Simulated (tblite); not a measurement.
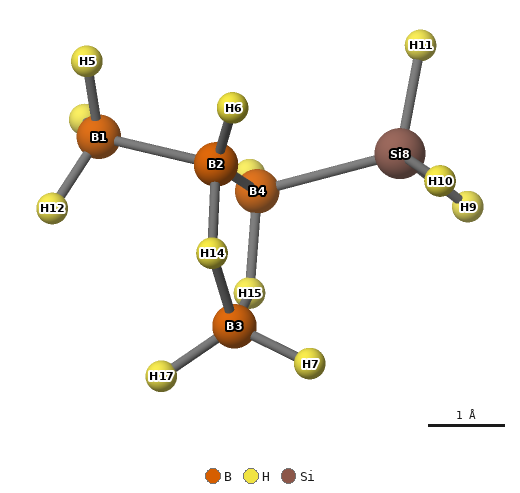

Fig. 1: The starting structure (ball-and-stick view, seen at a tilt; atoms are numbered from 1 in the order of the input).

Saddle-point search of B4SiH12

B4SiH12 (arachno-B4H10 (SiH3 for H, site b on B)), computed with GFN2-xTB saddle search (eigenvector following) and harmonic vibrations, gas phase (tblite 0.8.0).

Input file
```
{"job": {"xc": "GFN2-xTB", "basis": "xTB", "kind": "saddle"}, "charge": 0, "multiplicity": 1}
B     -1.044289     1.099956     1.486092
B     -0.446634    -0.495339     0.661159
B     -1.051951    -0.213960    -1.406725
B      0.498454     0.582934    -0.090631
H     -1.021195     0.552920     2.537478
H     -0.349363    -1.424197     1.366237
H     -0.658522    -0.983662    -2.207123
Si     1.952669    -0.802218    -0.344573
H      2.779451    -0.341633    -1.475241
H      1.615447    -2.188340    -0.704310
H      2.847034    -0.905162     0.814045
H     -2.089426     1.155698     0.932408
H      1.033170     1.625385    -0.010881
H     -1.247830    -0.883307    -0.296977
H     -0.171355     0.706641    -1.257158
H     -0.576848     2.176810     1.608752
H     -2.068815     0.337473    -1.612552
```

The first line tells a small driver script what to run in tblite; the rest is the geometry in Å.

Machine: 1 CPU thread, shared host.

Launched with:
```bash
OMP_NUM_THREADS=1 python <driver script> task.json out
```

What the program printed
```
step      E/eV     max force
  0    -345.66925   0.0272
  1    -345.66755   0.0917
  2    -345.66881   0.0312
  3    -345.66813   0.0222
  4    -345.66802   0.0202
  5    -345.66803   0.0037
lowest wavenumbers (cm-1): -270.9 99.9 121.9 148.1 207.6 229.5
```

Trajectory as extended XYZ (Å, eV, eV/Å), 6 frames, from step=0 to step=5
```
17
Properties=species:S:1:pos:R:3:forces:R:3 step=0 energy=-345.66925
B    -1.0443    1.1000    1.4861   -0.0050   0.0000  -0.0050
B    -0.4466   -0.4953    0.6612   -0.0110   0.0000  -0.0180
B    -1.0520   -0.2140   -1.4067    0.0010   0.0050  -0.0090
B     0.4985    0.5829   -0.0906   -0.0020  -0.0120   0.0060
H    -1.0212    0.5529    2.5375    0.0130   0.0120   0.0190
H    -0.3494   -1.4242    1.3662   -0.0040  -0.0040  -0.0080
H    -0.6585   -0.9837   -2.2071   -0.0040  -0.0020   0.0120
Si    1.9527   -0.8022   -0.3446   -0.0040  -0.0050  -0.0090
H     2.7795   -0.3416   -1.4752    0.0020   0.0030   0.0000
H     1.6154   -2.1883   -0.7043    0.0070   0.0010   0.0070
H     2.8470   -0.9052    0.8140    0.0110   0.0020   0.0030
H    -2.0894    1.1557    0.9324    0.0040  -0.0140   0.0230
H     1.0332    1.6254   -0.0109   -0.0020  -0.0040   0.0070
H    -1.2478   -0.8833   -0.2970   -0.0090   0.0010  -0.0110
H    -0.1714    0.7066   -1.2572    0.0110  -0.0020   0.0000
H    -0.5768    2.1768    1.6088   -0.0110   0.0130  -0.0140
H    -2.0688    0.3375   -1.6126    0.0030   0.0070  -0.0050
17
Properties=species:S:1:pos:R:3:forces:R:3 step=1 energy=-345.66755
B    -1.0437    1.1053    1.4845   -0.0070   0.0460   0.0220
B    -0.4675   -0.5010    0.6614   -0.0050  -0.0010   0.0050
B    -1.0612   -0.2180   -1.4083   -0.0030  -0.0010  -0.0030
B     0.4967    0.5646   -0.0888    0.0000   0.0020   0.0010
H    -1.0788    0.5027    2.5098   -0.0040   0.0350  -0.0600
H    -0.3633   -1.4411    1.3510    0.0000   0.0030  -0.0030
H    -0.6774   -1.0084   -2.1928   -0.0040   0.0050   0.0050
Si    1.9718   -0.7919   -0.3466    0.0170  -0.0140   0.0050
H     2.7640   -0.3499   -1.5105   -0.0080  -0.0070   0.0130
H     1.6550   -2.1971   -0.6506    0.0070   0.0220   0.0050
H     2.8956   -0.8384    0.7953   -0.0150   0.0000  -0.0220
H    -2.0687    1.2398    0.9040    0.0610  -0.0070   0.0410
H     1.0162    1.6151   -0.0071   -0.0030  -0.0020   0.0000
H    -1.2833   -0.8697   -0.2906    0.0010   0.0030   0.0000
H    -0.1662    0.6865   -1.2627   -0.0010  -0.0020   0.0010
H    -0.5233    2.1508    1.6816   -0.0450  -0.0790  -0.0120
H    -2.0658    0.3506   -1.6296    0.0060  -0.0040   0.0010
17
Properties=species:S:1:pos:R:3:forces:R:3 step=2 energy=-345.66881
B    -1.0440    1.1020    1.4862    0.0000  -0.0150  -0.0080
B    -0.4595   -0.4977    0.6614   -0.0030   0.0010  -0.0100
B    -1.0554   -0.2143   -1.4076    0.0010   0.0030  -0.0040
B     0.4988    0.5725   -0.0879   -0.0020  -0.0060   0.0020
H    -1.0406    0.5370    2.5279    0.0130  -0.0020   0.0280
H    -0.3611   -1.4321    1.3591   -0.0040  -0.0020  -0.0030
H    -0.6671   -0.9948   -2.1995   -0.0010  -0.0010   0.0030
Si    1.9629   -0.7980   -0.3460   -0.0050   0.0000  -0.0040
H     2.7722   -0.3450   -1.4923    0.0020   0.0020  -0.0020
H     1.6347   -2.1921   -0.6808    0.0020  -0.0050   0.0030
H     2.8726   -0.8765    0.8028    0.0080   0.0010   0.0060
H    -2.0812    1.1843    0.9241   -0.0170  -0.0090   0.0010
H     1.0260    1.6188   -0.0051    0.0000  -0.0020   0.0030
H    -1.2664   -0.8754   -0.2950   -0.0040   0.0000  -0.0060
H    -0.1663    0.6968   -1.2588    0.0050  -0.0010   0.0000
H    -0.5605    2.1674    1.6334    0.0060   0.0300  -0.0060
H    -2.0650    0.3471   -1.6221    0.0010   0.0040  -0.0030
17
Properties=species:S:1:pos:R:3:forces:R:3 step=3 energy=-345.66813
B    -1.0430    1.1031    1.4861   -0.0020   0.0110   0.0050
B    -0.4676   -0.5001    0.6604   -0.0030   0.0000  -0.0010
B    -1.0595   -0.2154   -1.4092   -0.0010   0.0010  -0.0020
B     0.4975    0.5658   -0.0880    0.0000  -0.0010   0.0010
H    -1.0621    0.5150    2.5171    0.0030   0.0110  -0.0100
H    -0.3671   -1.4392    1.3515   -0.0010   0.0000  -0.0020
H    -0.6749   -1.0034   -2.1956   -0.0010   0.0010   0.0020
Si    1.9699   -0.7939   -0.3456    0.0050  -0.0060   0.0010
H     2.7643   -0.3510   -1.5069   -0.0020  -0.0020   0.0050
H     1.6512   -2.1968   -0.6540    0.0030   0.0080   0.0030
H     2.8918   -0.8454    0.7963   -0.0050   0.0000  -0.0070
H    -2.0727    1.2179    0.9139    0.0140  -0.0060   0.0140
H     1.0190    1.6151   -0.0050   -0.0010  -0.0010   0.0010
H    -1.2804   -0.8697   -0.2938   -0.0010   0.0010  -0.0020
H    -0.1649    0.6894   -1.2616    0.0010   0.0000   0.0000
H    -0.5372    2.1558    1.6639   -0.0130  -0.0170  -0.0060
H    -2.0642    0.3527   -1.6295    0.0020   0.0010  -0.0010
17
Properties=species:S:1:pos:R:3:forces:R:3 step=4 energy=-345.66802
B    -1.0408    1.1042    1.4838   -0.0010   0.0110   0.0040
B    -0.4717   -0.5010    0.6611   -0.0010  -0.0010   0.0020
B    -1.0637   -0.2173   -1.4088    0.0000   0.0000   0.0000
B     0.4966    0.5623   -0.0890    0.0000   0.0010   0.0000
H    -1.0748    0.5026    2.5071   -0.0010   0.0070  -0.0140
H    -0.3676   -1.4429    1.3480    0.0000   0.0010  -0.0010
H    -0.6827   -1.0099   -2.1922   -0.0010   0.0010   0.0010
Si    1.9745   -0.7904   -0.3452   -0.0030   0.0000   0.0000
H     2.7666   -0.3506   -1.5087    0.0010   0.0010  -0.0020
H     1.6603   -2.1954   -0.6463   -0.0010  -0.0010   0.0000
H     2.8976   -0.8340    0.7955    0.0010   0.0000   0.0020
H    -2.0650    1.2391    0.9067    0.0130  -0.0010   0.0080
H     1.0137    1.6140   -0.0074    0.0000  -0.0010   0.0000
H    -1.2886   -0.8666   -0.2909    0.0010   0.0000   0.0000
H    -0.1655    0.6836   -1.2636    0.0000   0.0000   0.0000
H    -0.5233    2.1475    1.6810   -0.0090  -0.0180  -0.0020
H    -2.0657    0.3548   -1.6312    0.0010  -0.0010   0.0000
17
Properties=species:S:1:pos:R:3:forces:R:3 step=5 energy=-345.66803
B    -1.0404    1.1035    1.4837    0.0000  -0.0020  -0.0010
B    -0.4724   -0.5010    0.6609    0.0010   0.0000   0.0000
B    -1.0634   -0.2164   -1.4092    0.0000   0.0000   0.0000
B     0.4967    0.5622   -0.0886    0.0000   0.0000   0.0000
H    -1.0728    0.5033    2.5070    0.0000  -0.0010   0.0020
H    -0.3687   -1.4433    1.3474    0.0000   0.0000   0.0000
H    -0.6825   -1.0087   -2.1927    0.0000   0.0000   0.0000
Si    1.9743   -0.7906   -0.3448    0.0020  -0.0020   0.0000
H     2.7647   -0.3523   -1.5103   -0.0010  -0.0010   0.0020
H     1.6604   -2.1965   -0.6428    0.0010   0.0020   0.0000
H     2.8990   -0.8315    0.7950   -0.0020   0.0000  -0.0020
H    -2.0649    1.2363    0.9082   -0.0030   0.0010  -0.0020
H     1.0140    1.6138   -0.0065    0.0000   0.0000   0.0000
H    -1.2889   -0.8661   -0.2916    0.0000   0.0000   0.0000
H    -0.1650    0.6841   -1.2633    0.0000   0.0000   0.0000
H    -0.5251    2.1470    1.6794    0.0020   0.0030   0.0010
H    -2.0652    0.3561   -1.6317    0.0000   0.0000   0.0000
```

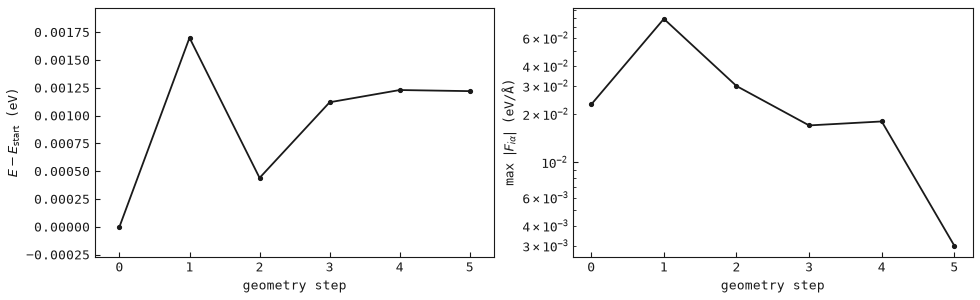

Fig. 2: Progress of the saddle-point search, step by step (steps are counted from 0).

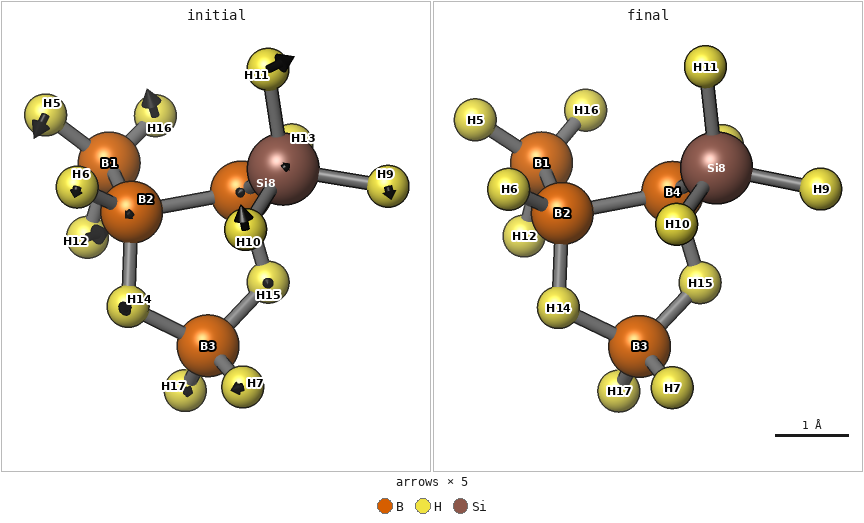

Fig. 3: Before (left) and after (right) the saddle-point search, at one scale (ball-and-stick view, seen at a tilt). The black arrows give the displacements, magnified 5 times. The largest moves after the best rigid fit, 0.092 Å, are those of H11 and H16. By element the largest moves are H 0.092 Å, B 0.026 Å, Si 0.025 Å. Among the contacts that change: B4–Si8 2.024 → 2.020 Å. Among the angles that change: B2–B1–H5 89.5° → 87.4°. Over 5 geometry steps the energy rises by 0.001 eV. Largest force component: 0.023 eV/Å at the start, 0.003 eV/Å at the end. (Atoms are counted from 1 in the order of the input.)

Key numbers

- outcome: converged
- total energy: −345.6680 eV
- point group: C1
- wall time: 1.9 s
- peak memory: 0.18 GiB

Hardware: one thread of Arm Neoverse V2. The machine was shared with other jobs.
